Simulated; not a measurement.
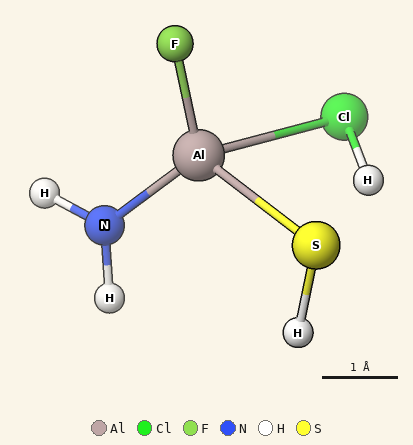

The structure as given in the input (ball-and-stick view, seen at a tilt). Sticks mark near contacts.

# Molecular dynamics of AlNH4SClF (part 1 of 3)

AlNH4SClF, computed with RKS B3LYP-D4/6-31G*.

It belongs to a series of runs on one base structure; here: dynamics from the highest image of the converged band.

**Output**
```
Engine: dft, x86_64-unknown-linux-gnu
Functional definition: B3LYP
  parameter a0 = 0.2
  parameter ax = 0.72
  parameter ac = 0.81
  exchange = (1 - a0 - ax)*slater_x + ax*b88_x + a0*exact_x
  correlation = (1 - ac)*vwn_rpa_c + ac*lyp_c
962 factors; integrals over basis functions are off by at most 7.4e-4 eV
mean field evaluation 1: about -34222.3672 eV, gradient 6.8e1 eV
mean field evaluation 2: about -34205.7653 eV, gradient 1.1e2 eV
mean field evaluation 4: about -34231.0825 eV, gradient 4.4e0 eV
mean field evaluation 8: about -34231.1388 eV, gradient 5.1e-2 eV
mean field evaluation 16: about -34231.1388 eV, gradient 1.1e-5 eV
mean field -34231.13880688 eV, -1257.9711484536 hartree, gradient 1.1e-5 eV, S^2 0.000000; 0 other end points of the search recorded, 0 dependent functions left out
the calculation of the forces begins
reference -34231.13908156 eV, -1257.9711585478 hartree; 33, 33 occupied and 62, 62 virtual orbitals, 962 factors
md step     0: t =     0.00 fs  T =   100.0 K  F+E_penalty+E_count = -34231.51470166 eV  E_kin = 0.090482 eV  conserved = -34231.42421966 eV  (27 SCF iters)
these checks for a lower state are left out or cut short: starts, cluster_reference, orbital_swaps, neighbouring_geometries, increment
962 factors; integrals over basis functions are off by at most 7.4e-4 eV
mean field -34231.13749041 eV, -1257.9711000741 hartree, gradient 2.1e-5 eV, S^2 0.000000; 0 other end points of the search recorded, 0 dependent functions left out
the calculation of the forces begins
reference -34231.13776499 eV, -1257.9711101648 hartree; 33, 33 occupied and 62, 62 virtual orbitals, 962 factors
md step     1: t =     0.50 fs  T =    98.6 K  F+E_penalty+E_count = -34231.51342065 eV  E_kin = 0.089219 eV  conserved = -34231.42420210 eV  (23 SCF iters)
[... from here on the SCF iterations and repeated set-up lines of each step are left out, up to the last step ...]
md step     2: t =     1.00 fs  T =    94.8 K  F+E_penalty+E_count = -34231.50988818 eV  E_kin = 0.085738 eV  conserved = -34231.42415037 eV  (24 SCF iters)
md step     3: t =     1.50 fs  T =    89.3 K  F+E_penalty+E_count = -34231.50491680 eV  E_kin = 0.080832 eV  conserved = -34231.42408472 eV  (23 SCF iters)
md step     4: t =     2.00 fs  T =    83.4 K  F+E_penalty+E_count = -34231.49953056 eV  E_kin = 0.075498 eV  conserved = -34231.42403243 eV  (23 SCF iters)
md step     5: t =     2.50 fs  T =    78.0 K  F+E_penalty+E_count = -34231.49454740 eV  E_kin = 0.070534 eV  conserved = -34231.42401301 eV  (24 SCF iters)
md step     6: t =     3.00 fs  T =    73.2 K  F+E_penalty+E_count = -34231.49027557 eV  E_kin = 0.066247 eV  conserved = -34231.42402861 eV  (24 SCF iters)
md step     7: t =     3.50 fs  T =    69.0 K  F+E_penalty+E_count = -34231.48648181 eV  E_kin = 0.062419 eV  conserved = -34231.42406307 eV  (24 SCF iters)
md step     8: t =     4.00 fs  T =    64.7 K  F+E_penalty+E_count = -34231.48263581 eV  E_kin = 0.058543 eV  conserved = -34231.42409272 eV  (23 SCF iters)
md step     9: t =     4.50 fs  T =    59.9 K  F+E_penalty+E_count = -34231.47827306 eV  E_kin = 0.054174 eV  conserved = -34231.42409954 eV  (24 SCF iters)
md step    10: t =     5.00 fs  T =    54.4 K  F+E_penalty+E_count = -34231.47327665 eV  E_kin = 0.049198 eV  conserved = -34231.42407889 eV  (23 SCF iters)
md step    11: t =     5.50 fs  T =    48.5 K  F+E_penalty+E_count = -34231.46795648 eV  E_kin = 0.043917 eV  conserved = -34231.42403909 eV  (24 SCF iters)
md step    12: t =     6.00 fs  T =    43.0 K  F+E_penalty+E_count = -34231.46292540 eV  E_kin = 0.038930 eV  conserved = -34231.42399574 eV  (23 SCF iters)
md step    13: t =     6.50 fs  T =    38.6 K  F+E_penalty+E_count = -34231.45885730 eV  E_kin = 0.034892 eV  conserved = -34231.42396481 eV  (23 SCF iters)
md step    14: t =     7.00 fs  T =    35.7 K  F+E_penalty+E_count = -34231.45623500 eV  E_kin = 0.032278 eV  conserved = -34231.42395690 eV  (24 SCF iters)
md step    15: t =     7.50 fs  T =    34.5 K  F+E_penalty+E_count = -34231.45517748 eV  E_kin = 0.031202 eV  conserved = -34231.42397547 eV  (24 SCF iters)
md step    16: t =     8.00 fs  T =    34.7 K  F+E_penalty+E_count = -34231.45539339 eV  E_kin = 0.031379 eV  conserved = -34231.42401411 eV  (25 SCF iters)
md step    17: t =     8.50 fs  T =    35.6 K  F+E_penalty+E_count = -34231.45628074 eV  E_kin = 0.032222 eV  conserved = -34231.42405898 eV  (24 SCF iters)
md step    18: t =     9.00 fs  T =    36.5 K  F+E_penalty+E_count = -34231.45714431 eV  E_kin = 0.033051 eV  conserved = -34231.42409294 eV  (23 SCF iters)
md step    19: t =     9.50 fs  T =    36.9 K  F+E_penalty+E_count = -34231.45746479 eV  E_kin = 0.033363 eV  conserved = -34231.42410176 eV  (24 SCF iters)
md step    20: t =    10.00 fs  T =    36.5 K  F+E_penalty+E_count = -34231.45711652 eV  E_kin = 0.033035 eV  conserved = -34231.42408149 eV  (24 SCF iters)
md step    21: t =    10.50 fs  T =    35.8 K  F+E_penalty+E_count = -34231.45642289 eV  E_kin = 0.032381 eV  conserved = -34231.42404230 eV  (24 SCF iters)
md step    22: t =    11.00 fs  T =    35.4 K  F+E_penalty+E_count = -34231.45599307 eV  E_kin = 0.031988 eV  conserved = -34231.42400548 eV  (29 SCF iters)
md step    23: t =    11.50 fs  T =    35.8 K  F+E_penalty+E_count = -34231.45639467 eV  E_kin = 0.032403 eV  conserved = -34231.42399216 eV  (23 SCF iters)
md step    24: t =    12.00 fs  T =    37.4 K  F+E_penalty+E_count = -34231.45783221 eV  E_kin = 0.033821 eV  conserved = -34231.42401094 eV  (24 SCF iters)
md step    25: t =    12.50 fs  T =    39.8 K  F+E_penalty+E_count = -34231.46002027 eV  E_kin = 0.035969 eV  conserved = -34231.42405123 eV  (24 SCF iters)
md step    26: t =    13.00 fs  T =    42.3 K  F+E_penalty+E_count = -34231.46233743 eV  E_kin = 0.038246 eV  conserved = -34231.42409104 eV  (23 SCF iters)
md step    27: t =    13.50 fs  T =    44.3 K  F+E_penalty+E_count = -34231.46416417 eV  E_kin = 0.040055 eV  conserved = -34231.42410915 eV  (24 SCF iters)
md step    28: t =    14.00 fs  T =    45.4 K  F+E_penalty+E_count = -34231.46521061 eV  E_kin = 0.041114 eV  conserved = -34231.42409643 eV  (23 SCF iters)
md step    29: t =    14.50 fs  T =    46.0 K  F+E_penalty+E_count = -34231.46566175 eV  E_kin = 0.041603 eV  conserved = -34231.42405913 eV  (24 SCF iters)
md step    30: t =    15.00 fs  T =    46.5 K  F+E_penalty+E_count = -34231.46608744 eV  E_kin = 0.042074 eV  conserved = -34231.42401385 eV  (24 SCF iters)
md step    31: t =    15.50 fs  T =    47.8 K  F+E_penalty+E_count = -34231.46718607 eV  E_kin = 0.043206 eV  conserved = -34231.42397994 eV  (24 SCF iters)
md step    32: t =    16.00 fs  T =    50.3 K  F+E_penalty+E_count = -34231.46948334 eV  E_kin = 0.045512 eV  conserved = -34231.42397175 eV  (24 SCF iters)
md step    33: t =    16.50 fs  T =    54.3 K  F+E_penalty+E_count = -34231.47310433 eV  E_kin = 0.049110 eV  conserved = -34231.42399436 eV  (23 SCF iters)
md step    34: t =    17.00 fs  T =    59.3 K  F+E_penalty+E_count = -34231.47769170 eV  E_kin = 0.053650 eV  conserved = -34231.42404215 eV  (24 SCF iters)
md step    35: t =    17.50 fs  T =    64.5 K  F+E_penalty+E_count = -34231.48249355 eV  E_kin = 0.058393 eV  conserved = -34231.42410020 eV  (24 SCF iters)
md step    36: t =    18.00 fs  T =    69.0 K  F+E_penalty+E_count = -34231.48659719 eV  E_kin = 0.062448 eV  conserved = -34231.42414941 eV  (24 SCF iters)
md step    37: t =    18.50 fs  T =    71.9 K  F+E_penalty+E_count = -34231.48923469 eV  E_kin = 0.065063 eV  conserved = -34231.42417195 eV  (23 SCF iters)
md step    38: t =    19.00 fs  T =    72.8 K  F+E_penalty+E_count = -34231.49005636 eV  E_kin = 0.065896 eV  conserved = -34231.42415990 eV  (24 SCF iters)
md step    39: t =    19.50 fs  T =    72.0 K  F+E_penalty+E_count = -34231.48924923 eV  E_kin = 0.065129 eV  conserved = -34231.42412004 eV  (24 SCF iters)
md step    40: t =    20.00 fs  T =    70.0 K  F+E_penalty+E_count = -34231.48742679 eV  E_kin = 0.063354 eV  conserved = -34231.42407274 eV  (24 SCF iters)
md step    41: t =    20.50 fs  T =    67.7 K  F+E_penalty+E_count = -34231.48531738 eV  E_kin = 0.061276 eV  conserved = -34231.42404155 eV  (23 SCF iters)
md step    42: t =    21.00 fs  T =    65.6 K  F+E_penalty+E_count = -34231.48340296 eV  E_kin = 0.059362 eV  conserved = -34231.42404048 eV  (23 SCF iters)
md step    43: t =    21.50 fs  T =    63.7 K  F+E_penalty+E_count = -34231.48170547 eV  E_kin = 0.057639 eV  conserved = -34231.42406604 eV  (24 SCF iters)
md step    44: t =    22.00 fs  T =    61.6 K  F+E_penalty+E_count = -34231.47984011 eV  E_kin = 0.055740 eV  conserved = -34231.42409970 eV  (24 SCF iters)
md step    45: t =    22.50 fs  T =    58.8 K  F+E_penalty+E_count = -34231.47729408 eV  E_kin = 0.053174 eV  conserved = -34231.42412034 eV  (24 SCF iters)
md step    46: t =    23.00 fs  T =    54.9 K  F+E_penalty+E_count = -34231.47375441 eV  E_kin = 0.049640 eV  conserved = -34231.42411427 eV  (23 SCF iters)
md step    47: t =    23.50 fs  T =    50.0 K  F+E_penalty+E_count = -34231.46931343 eV  E_kin = 0.045231 eV  conserved = -34231.42408229 eV  (28 SCF iters)
md step    48: t =    24.00 fs  T =    44.7 K  F+E_penalty+E_count = -34231.46446384 eV  E_kin = 0.040427 eV  conserved = -34231.42403646 eV  (24 SCF iters)
md step    49: t =    24.50 fs  T =    39.7 K  F+E_penalty+E_count = -34231.45992045 eV  E_kin = 0.035927 eV  conserved = -34231.42399322 eV  (24 SCF iters)
md step    50: t =    25.00 fs  T =    35.8 K  F+E_penalty+E_count = -34231.45636653 eV  E_kin = 0.032401 eV  conserved = -34231.42396598 eV  (23 SCF iters)
md step    51: t =    25.50 fs  T =    33.5 K  F+E_penalty+E_count = -34231.45423187 eV  E_kin = 0.030269 eV  conserved = -34231.42396283 eV  (24 SCF iters)
md step    52: t =    26.00 fs  T =    32.7 K  F+E_penalty+E_count = -34231.45356817 eV  E_kin = 0.029585 eV  conserved = -34231.42398313 eV  (24 SCF iters)
md step    53: t =    26.50 fs  T =    33.2 K  F+E_penalty+E_count = -34231.45406029 eV  E_kin = 0.030042 eV  conserved = -34231.42401807 eV  (24 SCF iters)
md step    54: t =    27.00 fs  T =    34.4 K  F+E_penalty+E_count = -34231.45516674 eV  E_kin = 0.031113 eV  conserved = -34231.42405326 eV  (24 SCF iters)
md step    55: t =    27.50 fs  T =    35.7 K  F+E_penalty+E_count = -34231.45634739 eV  E_kin = 0.032274 eV  conserved = -34231.42407370 eV  (24 SCF iters)
md step    56: t =    28.00 fs  T =    36.7 K  F+E_penalty+E_count = -34231.45729718 eV  E_kin = 0.033227 eV  conserved = -34231.42407004 eV  (24 SCF iters)
md step    57: t =    28.50 fs  T =    37.6 K  F+E_penalty+E_count = -34231.45808263 eV  E_kin = 0.034037 eV  conserved = -34231.42404526 eV  (24 SCF iters)
md step    58: t =    29.00 fs  T =    38.8 K  F+E_penalty+E_count = -34231.45909090 eV  E_kin = 0.035076 eV  conserved = -34231.42401491 eV  (23 SCF iters)
md step    59: t =    29.50 fs  T =    40.7 K  F+E_penalty+E_count = -34231.46078697 eV  E_kin = 0.036787 eV  conserved = -34231.42400019 eV  (24 SCF iters)
md step    60: t =    30.00 fs  T =    43.5 K  F+E_penalty+E_count = -34231.46338983 eV  E_kin = 0.039374 eV  conserved = -34231.42401547 eV  (22 SCF iters)
md step    61: t =    30.50 fs  T =    47.1 K  F+E_penalty+E_count = -34231.46665652 eV  E_kin = 0.042598 eV  conserved = -34231.42405839 eV  (24 SCF iters)
md step    62: t =    31.00 fs  T =    50.6 K  F+E_penalty+E_count = -34231.46991987 eV  E_kin = 0.045810 eV  conserved = -34231.42411033 eV  (24 SCF iters)
md step    63: t =    31.50 fs  T =    53.3 K  F+E_penalty+E_count = -34231.47237264 eV  E_kin = 0.048226 eV  conserved = -34231.42414673 eV  (24 SCF iters)
md step    64: t =    32.00 fs  T =    54.5 K  F+E_penalty+E_count = -34231.47344019 eV  E_kin = 0.049289 eV  conserved = -34231.42415138 eV  (24 SCF iters)
md step    65: t =    32.50 fs  T =    54.1 K  F+E_penalty+E_count = -34231.47303809 eV  E_kin = 0.048915 eV  conserved = -34231.42412315 eV  (24 SCF iters)
md step    66: t =    33.00 fs  T =    52.5 K  F+E_penalty+E_count = -34231.47159986 eV  E_kin = 0.047526 eV  conserved = -34231.42407394 eV  (24 SCF iters)
md step    67: t =    33.50 fs  T =    50.7 K  F+E_penalty+E_count = -34231.46989120 eV  E_kin = 0.045868 eV  conserved = -34231.42402285 eV  (24 SCF iters)
md step    68: t =    34.00 fs  T =    49.4 K  F+E_penalty+E_count = -34231.46871167 eV  E_kin = 0.044724 eV  conserved = -34231.42398797 eV  (24 SCF iters)
md step    69: t =    34.50 fs  T =    49.3 K  F+E_penalty+E_count = -34231.46860982 eV  E_kin = 0.044629 eV  conserved = -34231.42398040 eV  (23 SCF iters)
md step    70: t =    35.00 fs  T =    50.5 K  F+E_penalty+E_count = -34231.46970666 eV  E_kin = 0.045706 eV  conserved = -34231.42400114 eV  (24 SCF iters)
md step    71: t =    35.50 fs  T =    52.6 K  F+E_penalty+E_count = -34231.47167707 eV  E_kin = 0.047635 eV  conserved = -34231.42404198 eV  (27 SCF iters)
md step    72: t =    36.00 fs  T =    55.0 K  F+E_penalty+E_count = -34231.47388699 eV  E_kin = 0.049800 eV  conserved = -34231.42408651 eV  (23 SCF iters)
md step    73: t =    36.50 fs  T =    57.0 K  F+E_penalty+E_count = -34231.47564942 eV  E_kin = 0.051533 eV  conserved = -34231.42411649 eV  (24 SCF iters)
md step    74: t =    37.00 fs  T =    57.9 K  F+E_penalty+E_count = -34231.47650972 eV  E_kin = 0.052391 eV  conserved = -34231.42411910 eV  (24 SCF iters)
md step    75: t =    37.50 fs  T =    57.9 K  F+E_penalty+E_count = -34231.47644466 eV  E_kin = 0.052352 eV  conserved = -34231.42409270 eV  (24 SCF iters)
md step    76: t =    38.00 fs  T =    57.3 K  F+E_penalty+E_count = -34231.47587333 eV  E_kin = 0.051822 eV  conserved = -34231.42405126 eV  (23 SCF iters)
md step    77: t =    38.50 fs  T =    56.8 K  F+E_penalty+E_count = -34231.47544112 eV  E_kin = 0.051424 eV  conserved = -34231.42401746 eV  (24 SCF iters)
md step    78: t =    39.00 fs  T =    57.1 K  F+E_penalty+E_count = -34231.47567092 eV  E_kin = 0.051660 eV  conserved = -34231.42401074 eV  (24 SCF iters)
md step    79: t =    39.50 fs  T =    58.2 K  F+E_penalty+E_count = -34231.47666630 eV  E_kin = 0.052630 eV  conserved = -34231.42403581 eV  (23 SCF iters)
md step    80: t =    40.00 fs  T =    59.6 K  F+E_penalty+E_count = -34231.47803970 eV  E_kin = 0.053960 eV  conserved = -34231.42408000 eV  (24 SCF iters)
md step    81: t =    40.50 fs  T =    60.8 K  F+E_penalty+E_count = -34231.47910465 eV  E_kin = 0.054983 eV  conserved = -34231.42412144 eV  (22 SCF iters)
md step    82: t =    41.00 fs  T =    60.9 K  F+E_penalty+E_count = -34231.47921043 eV  E_kin = 0.055069 eV  conserved = -34231.42414156 eV  (23 SCF iters)
md step    83: t =    41.50 fs  T =    59.6 K  F+E_penalty+E_count = -34231.47803097 eV  E_kin = 0.053897 eV  conserved = -34231.42413364 eV  (23 SCF iters)
md step    84: t =    42.00 fs  T =    57.0 K  F+E_penalty+E_count = -34231.47567640 eV  E_kin = 0.051573 eV  conserved = -34231.42410326 eV  (24 SCF iters)
md step    85: t =    42.50 fs  T =    53.7 K  F+E_penalty+E_count = -34231.47261277 eV  E_kin = 0.048549 eV  conserved = -34231.42406336 eV  (24 SCF iters)
md step    86: t =    43.00 fs  T =    50.2 K  F+E_penalty+E_count = -34231.46946262 eV  E_kin = 0.045435 eV  conserved = -34231.42402776 eV  (24 SCF iters)
md step    87: t =    43.50 fs  T =    47.3 K  F+E_penalty+E_count = -34231.46678531 eV  E_kin = 0.042778 eV  conserved = -34231.42400686 eV  (23 SCF iters)
md step    88: t =    44.00 fs  T =    45.2 K  F+E_penalty+E_count = -34231.46491290 eV  E_kin = 0.040908 eV  conserved = -34231.42400452 eV  (24 SCF iters)
md step    89: t =    44.50 fs  T =    44.1 K  F+E_penalty+E_count = -34231.46388636 eV  E_kin = 0.039869 eV  conserved = -34231.42401745 eV  (23 SCF iters)
md step    90: t =    45.00 fs  T =    43.6 K  F+E_penalty+E_count = -34231.46350459 eV  E_kin = 0.039467 eV  conserved = -34231.42403720 eV  (23 SCF iters)
md step    91: t =    45.50 fs  T =    43.6 K  F+E_penalty+E_count = -34231.46346678 eV  E_kin = 0.039416 eV  conserved = -34231.42405116 eV  (24 SCF iters)
md step    92: t =    46.00 fs  T =    43.7 K  F+E_penalty+E_count = -34231.46356698 eV  E_kin = 0.039518 eV  conserved = -34231.42404864 eV  (24 SCF iters)
md step    93: t =    46.50 fs  T =    44.0 K  F+E_penalty+E_count = -34231.46385765 eV  E_kin = 0.039831 eV  conserved = -34231.42402632 eV  (24 SCF iters)
md step    94: t =    47.00 fs  T =    45.0 K  F+E_penalty+E_count = -34231.46469443 eV  E_kin = 0.040702 eV  conserved = -34231.42399234 eV  (26 SCF iters)
md step    95: t =    47.50 fs  T =    47.1 K  F+E_penalty+E_count = -34231.46660581 eV  E_kin = 0.042641 eV  conserved = -34231.42396450 eV  (24 SCF iters)
md step    96: t =    48.00 fs  T =    50.9 K  F+E_penalty+E_count = -34231.47001990 eV  E_kin = 0.046059 eV  conserved = -34231.42396100 eV  (23 SCF iters)
md step    97: t =    48.50 fs  T =    56.4 K  F+E_penalty+E_count = -34231.47498267 eV  E_kin = 0.050992 eV  conserved = -34231.42399056 eV  (23 SCF iters)
md step    98: t =    49.00 fs  T =    63.0 K  F+E_penalty+E_count = -34231.48102973 eV  E_kin = 0.056984 eV  conserved = -34231.42404561 eV  (24 SCF iters)
md step    99: t =    49.50 fs  T =    69.8 K  F+E_penalty+E_count = -34231.48730392 eV  E_kin = 0.063197 eV  conserved = -34231.42410657 eV  (24 SCF iters)
md step   100: t =    50.00 fs  T =    75.9 K  F+E_penalty+E_count = -34231.49285983 eV  E_kin = 0.068709 eV  conserved = -34231.42415103 eV  (23 SCF iters)
md step   101: t =    50.50 fs  T =    80.5 K  F+E_penalty+E_count = -34231.49699965 eV  E_kin = 0.072833 eV  conserved = -34231.42416661 eV  (25 SCF iters)
md step   102: t =    51.00 fs  T =    83.2 K  F+E_penalty+E_count = -34231.49947366 eV  E_kin = 0.075320 eV  conserved = -34231.42415366 eV  (25 SCF iters)
md step   103: t =    51.50 fs  T =    84.4 K  F+E_penalty+E_count = -34231.50048297 eV  E_kin = 0.076361 eV  conserved = -34231.42412223 eV  (25 SCF iters)
md step   104: t =    52.00 fs  T =    84.5 K  F+E_penalty+E_count = -34231.50052045 eV  E_kin = 0.076433 eV  conserved = -34231.42408742 eV  (25 SCF iters)
md step   105: t =    52.50 fs  T =    84.1 K  F+E_penalty+E_count = -34231.50013669 eV  E_kin = 0.076074 eV  conserved = -34231.42406261 eV  (25 SCF iters)
md step   106: t =    53.00 fs  T =    83.6 K  F+E_penalty+E_count = -34231.49972750 eV  E_kin = 0.075672 eV  conserved = -34231.42405575 eV  (25 SCF iters)
md step   107: t =    53.50 fs  T =    83.3 K  F+E_penalty+E_count = -34231.49940754 eV  E_kin = 0.075340 eV  conserved = -34231.42406715 eV  (25 SCF iters)
md step   108: t =    54.00 fs  T =    82.8 K  F+E_penalty+E_count = -34231.49900464 eV  E_kin = 0.074915 eV  conserved = -34231.42408979 eV  (24 SCF iters)
md step   109: t =    54.50 fs  T =    81.9 K  F+E_penalty+E_count = -34231.49817432 eV  E_kin = 0.074063 eV  conserved = -34231.42411121 eV  (24 SCF iters)
md step   110: t =    55.00 fs  T =    80.1 K  F+E_penalty+E_count = -34231.49659883 eV  E_kin = 0.072482 eV  conserved = -34231.42411685 eV  (24 SCF iters)
md step   111: t =    55.50 fs  T =    77.5 K  F+E_penalty+E_count = -34231.49420220 eV  E_kin = 0.070103 eV  conserved = -34231.42409891 eV  (24 SCF iters)
md step   112: t =    56.00 fs  T =    74.3 K  F+E_penalty+E_count = -34231.49127404 eV  E_kin = 0.067214 eV  conserved = -34231.42406007 eV  (24 SCF iters)
md step   113: t =    56.50 fs  T =    71.2 K  F+E_penalty+E_count = -34231.48842417 eV  E_kin = 0.064410 eV  conserved = -34231.42401443 eV  (24 SCF iters)
md step   114: t =    57.00 fs  T =    68.9 K  F+E_penalty+E_count = -34231.48635755 eV  E_kin = 0.062375 eV  conserved = -34231.42398301 eV  (23 SCF iters)
these checks for a lower state are left out or cut short: starts, cluster_reference, orbital_swaps, neighbouring_geometries, increment
962 factors; integrals over basis functions are off by at most 7.7e-4 eV
mean field evaluation 768: about -34231.1005 eV, gradient 2.8e-1 eV
mean field -34231.11292992 eV, -1257.9701974927 hartree, gradient 1.1e-5 eV, S^2 0.000000; 0 other end points of the search recorded, 0 dependent functions left out
the calculation of the forces begins
reference -34231.11320579 eV, -1257.9702076309 hartree; 33, 33 occupied and 62, 62 virtual orbitals, 962 factors
962 factors; integrals over basis functions are off by at most 7.7e-4 eV
mean field -34231.11292992 eV, -1257.9701974927 hartree, gradient 1.1e-5 eV, S^2 0.000000; 1 other end points of the search recorded, 0 dependent functions left out
the calculation of the forces begins
reference -34231.11320579 eV, -1257.9702076309 hartree; 33, 33 occupied and 62, 62 virtual orbitals, 962 factors
md step   115: t =    57.50 fs  T =    68.1 K  F+E_penalty+E_count = -34231.48556094 eV  E_kin = 0.061581 eV  conserved = -34231.42398032 eV  (27 SCF iters)
```

Run time: a run of the B3LYP-D4/6-31G* dynamics calculation behind this (9 atoms in its input) took 3.5 min of wall time on 2 threads of Arm Neoverse V2, with a peak memory of 0.21 GiB. Launch command: `dft run input.yaml --threads 2 --pin off --max-ram 3072MiB --backend cpu --events-out ev --progress --plain --runs-dir out`. The host was shared with other jobs. The program was a development build.
